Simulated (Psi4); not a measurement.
# KLi: energy and gradient calculation

The run: energy and gradient calculation of KLi (Lithium Potassium), multiplicity 3, SMILES [Li][K]. Method and program: M06-L/def2-TZVP, UKS (Psi4 1.11).

The run did not end well. The geometry is that of the parent species in another charge or spin state.

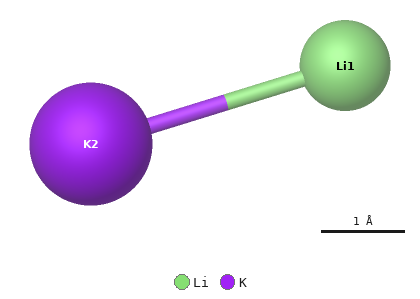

The structure as given in the input (ball-and-stick view, seen at an oblique angle; atoms are numbered from 1 in the order of the input). Sticks mark near contacts.

Input (job.py):
```python
import psi4

psi4.set_memory(1600000000)
psi4.set_num_threads(1)
psi4.core.set_output_file('kli.out', False)

geom = psi4.geometry("""
0 3
Li     0.000000     0.000000     0.000000
K      0.000000     0.000000     3.270000
units angstrom
symmetry c1
no_reorient
no_com
""")

psi4.set_options({
    'reference': 'uks',
    'puream': True,
    'e_convergence': 1e-09,
    'd_convergence': 1e-06,
    'scf_type': 'pk',
    'dft_radial_points': 99,
    'dft_spherical_points': 590,
    'maxiter': 150,
    'level_shift': 0.3,
    'level_shift_cutoff': 1e-09,
})

energy_value = psi4.gradient('m06-l/def2-TZVP', molecule=geom)
print('gradient / Eh bohr^-1')
print(energy_value.np.round(6))
for k, v in sorted(psi4.core.scalar_variables().items()):
    print(f'{k:45s} {v:18.10f}')
```

Command:
```bash
python job.py
```

Output:
```
gradient() will perform analytic gradient computation.

   => Loading Basis Set <=

    Name: DEF2-TZVP
    Role: ORBITAL
    Keyword: BASIS

         ---------------------------------------------------------
                                   SCF
                              UKS Reference
                        1 Threads,   1525 MiB Core
         ---------------------------------------------------------

  ==> Geometry <==

    Molecular point group: c1
    Full point group: C_inf_v

    Geometry (in Angstrom), charge = 0, multiplicity = 3:

       Center              X                  Y                   Z               Mass
    ------------   -----------------  -----------------  -----------------  -----------------
         LI           0.000000000000     0.000000000000     0.000000000000     7.016003436600
         K            0.000000000000     0.000000000000     3.270000000000    38.963706486400

  Running in c1 symmetry.

  Rotational constants: A = ************  B =      0.04046  C =      0.04046 [cm^-1]
  Rotational constants: A = ************  B =   1213.00176  C =   1213.00176 [MHz]
  Nuclear repulsion =    9.224189910761467

  Charge       = 0
  Multiplicity = 3
  Electrons    = 22
  Nalpha       = 12
  Nbeta        = 10

  ==> Algorithm <==

  SCF Algorithm Type is PK.
  DIIS enabled.
  MOM disabled.
  Fractional occupation disabled.
  Guess Type is SAD.
  Energy threshold   = 1.00e-09
  Density threshold  = 1.00e-06
  Integral threshold = 1.00e-12

  ==> Primary Basis <==

  Basis Set: DEF2-TZVP
    Blend: DEF2-TZVP
    Number of shells: 21
    Number of basis functions: 47
    Number of Cartesian functions: 50
    Spherical Harmonics?: true
    Max angular momentum: 2

  ==> DFT Potential <==

   => LibXC <=

    Version 7.1.2

   => Composite Functional: M06-L <=

    M06-L Meta-GGA XC Functional

    Deriv               =              1
    GGA                 =           TRUE
    Meta                =           TRUE

    Exchange Hybrid     =          FALSE
    MP2 Hybrid          =          FALSE

   => Exchange Functionals <=

    1.0000   XC_MGGA_X_M06_L

   => Correlation Functionals <=

    1.0000   XC_MGGA_C_M06_L

   => LibXC Density Thresholds  <==

    XC_MGGA_C_M06_L:  1.00E-12
    XC_MGGA_X_M06_L:  1.00E-15

   => Molecular Quadrature <=

    Radial Scheme          =       TREUTLER
    Pruning Scheme         =           NONE
    Nuclear Scheme         =       TREUTLER

    Blocking Scheme        =         OCTREE
    BS radius alpha        =              1
    Pruning alpha          =              1
    Radial Points          =             99
    Spherical Points       =            590
    Total Points           =         110529
    Total Blocks           =           1036
    Max Points             =            256
    Max Functions          =             46
    Weights Tolerance      =       1.00E-15

  ==> Integral Setup <==

  Using in-core PK algorithm.
   Calculation information:
      Number of atoms:                   2
      Number of AO shells:              21
      Number of primitives:             45
      Number of atomic orbitals:        50
      Number of basis functions:        47

      Integral cutoff                 1.00e-12
      Number of threads:                 1

  Performing in-core PK
  Using 1273512 doubles for integral storage.
  We computed 24193 shell quartets total.
  Whereas there are 26796 unique shell quartets.

  ==> DiskJK: Disk-Based J/K Matrices <==

    J tasked:                  Yes
    K tasked:                   No
    wK tasked:                  No
    Memory [MiB]:              866
    Schwarz Cutoff:          1E-12

  Cached 100.0% of DFT collocation blocks in 0.271 [GiB].

  Minimum eigenvalue in the overlap matrix is 1.4181713637E-02.
  Reciprocal condition number of the overlap matrix is 3.8461817880E-03.
    Using symmetric orthogonalization.

  ==> Pre-Iterations <==

  SCF Guess: Superposition of Atomic Densities via on-the-fly atomic UHF (no occupation information).

   -------------------------
    Irrep   Nso     Nmo
   -------------------------
     A         47      47
   -------------------------
    Total      47      47
   -------------------------

  ==> Iterations <==

                        Total Energy        Delta E     RMS |[F,P]|

   @UKS iter SAD:  -607.24740016099179   -6.07247e+02   0.00000e+00
   @UKS iter   1:  -607.34272639912808   -9.53262e-02   2.52304e-03 ADIIS/DIIS/SHIFT
   @UKS iter   2:  -607.35083792405908   -8.11152e-03   8.40829e-04 ADIIS/DIIS/SHIFT
   @UKS iter   3:  -607.35225342744445   -1.41550e-03   2.90041e-04 ADIIS/DIIS/SHIFT
   @UKS iter   4:  -607.35267086704937   -4.17440e-04   1.60500e-04 ADIIS/DIIS/SHIFT
   @UKS iter   5:  -607.35284881383336   -1.77947e-04   1.04368e-04 ADIIS/DIIS/SHIFT
   @UKS iter   6:  -607.35294952530160   -1.00711e-04   7.97186e-05 DIIS/SHIFT
   @UKS iter   7:  -607.35302213366265   -7.26084e-05   6.36073e-05 DIIS/SHIFT
   @UKS iter   8:  -607.35307033122979   -4.81976e-05   5.17138e-05 DIIS/SHIFT
   @UKS iter   9:  -607.35310790394624   -3.75727e-05   4.41318e-05 DIIS/SHIFT
[... 131 lines of further cycles ...]
   @UKS iter 141:  -607.35336116456449   -3.98947e-06   6.95341e-05 DIIS/SHIFT
   @UKS iter 142:  -607.35337161906727   -1.04545e-05   6.16130e-05 DIIS/SHIFT
   @UKS iter 143:  -607.35337909157715   -7.47251e-06   6.25141e-05 DIIS/SHIFT
   @UKS iter 144:  -607.35340053517700   -2.14436e-05   4.86893e-05 DIIS/SHIFT
   @UKS iter 145:  -607.35341115199333   -1.06168e-05   5.51291e-05 DIIS/SHIFT
   @UKS iter 146:  -607.35342743682054   -1.62848e-05   5.18171e-05 DIIS/SHIFT
   @UKS iter 147:  -607.35344538641687   -1.79496e-05   4.94401e-05 DIIS/SHIFT
   @UKS iter 148:  -607.35346203051949   -1.66441e-05   5.08421e-05 DIIS/SHIFT
   @UKS iter 149:  -607.35347018561856   -8.15510e-06   5.95686e-05 DIIS/SHIFT
   @UKS iter 150:  -607.35347862825529   -8.44264e-06   6.30856e-05 DIIS/SHIFT

PsiException: Could not converge SCF iterations in 150 iterations.

  Failed to converge.
```

Standard output:
```
psi4.driver.p4util.exceptions.SCFConvergenceError: Could not converge SCF iterations in 150 iterations.
```

Outcome:

- outcome: not converged
- hardware: 1 thread of Intel Xeon (Granite Rapids), 64 GiB of memory available, shared host
- wall time: 55 s
- peak memory: 0.52 GiB

Diagnosis:

The run did not converge: “psi4.driver.p4util.exceptions.SCFConvergenceError: Could not converge SCF iterations in 150 iterations.” Its last values are not results. Further notes kept with the run: occupations held by overlap or a lasting level shift; may not be the lowest state.
